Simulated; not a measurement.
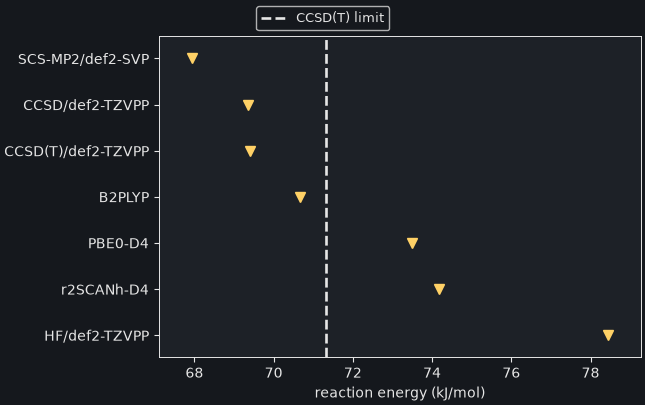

Electronic reaction energy of C₂H₄AlCl ([Cl][Al]1[CH2][CH2]1) + NH₃ (N) → C₂H₆AlN ([NH2][Al]1[CH2][CH2]1) + HCl (Cl) (SMILES in brackets) at several levels (functionals in def2-TZVPP unless a basis is named), isolated molecules at PBE0-D4 triple-zeta geometries, minima by their frequencies, no zero-point or thermal terms. The line is frozen-core CCSD(T) at the basis limit (MP2 extrapolated from triple and quadruple zeta, plus CCSD(T) less MP2 in a smaller set). B2PLYP holds a correlation term that converges slowly with the basis, so part of the distance to the limit is basis error. No dispersion term is added to B2PLYP. The distance of SCS-MP2/def2-SVP, CCSD/def2-TZVPP and CCSD(T)/def2-TZVPP to the limit includes basis error.

What range do the values span, the line included?

From 67.9 kJ/mol (SCS-MP2/def2-SVP) to 78.4 kJ/mol (HF/def2-TZVPP).

Give the values.

| level | kJ/mol | less CCSD(T) limit |
| --- | --- | --- |
| SCS-MP2/def2-SVP | 67.9 | −3.4 |
| CCSD/def2-TZVPP | 69.4 | −2.0 |
| CCSD(T)/def2-TZVPP | 69.4 | −1.9 |
| B2PLYP | 70.7 | −0.7 |
| PBE0-D4 | 73.5 | 2.2 |
| r2SCANh-D4 | 74.2 | 2.9 |
| HF/def2-TZVPP | 78.4 | 7.1 |
| CCSD(T) limit | 71.3 | 0.0 |
